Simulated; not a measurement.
CdRuC6N6, 56 atoms, a = 11.19 Å, b = 11.19 Å, c = 11.19 Å, α = 90.00°, β = 90.00°, γ = 90.00°.

Space group Fm-3m; a structure generated by program, which may or may not match a known phase; spin-polarised.

These are results of DFT PBE, scalar-relativistic, plane waves, PAW, not measurements.

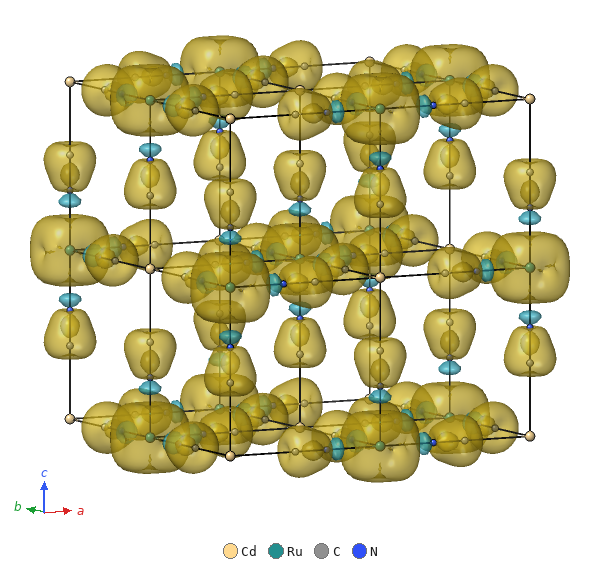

CdRuC6N6. Isosurfaces of the magnetisation density (up minus down) at +0.015 (yellow) and −0.015 e/Å³ (cyan), seen at an oblique angle. Sticks mark near contacts.

The density is the valence pseudo-density of a PAW calculation; it isn't the true density close to the nuclei.

Q: Which atoms carry the moments, and with what signs?

A: The largest spin moments sit on Ru: +1.0 μB (×4) in one cell of 56 atoms: parallel main moments, as they must be, since the calculation's own cell holds one magnetic site. The cell of the calculation (14 atoms) carries 2.0 μB of net spin moment.

The run behind this (14 atoms in its input, 3 SCF iterations) needed 1.7 min of wall time on one thread of Intel Xeon 6975P-C (Granite Rapids), with a peak memory of 1.8 GiB. The host was shared with other jobs. The program was a development build.
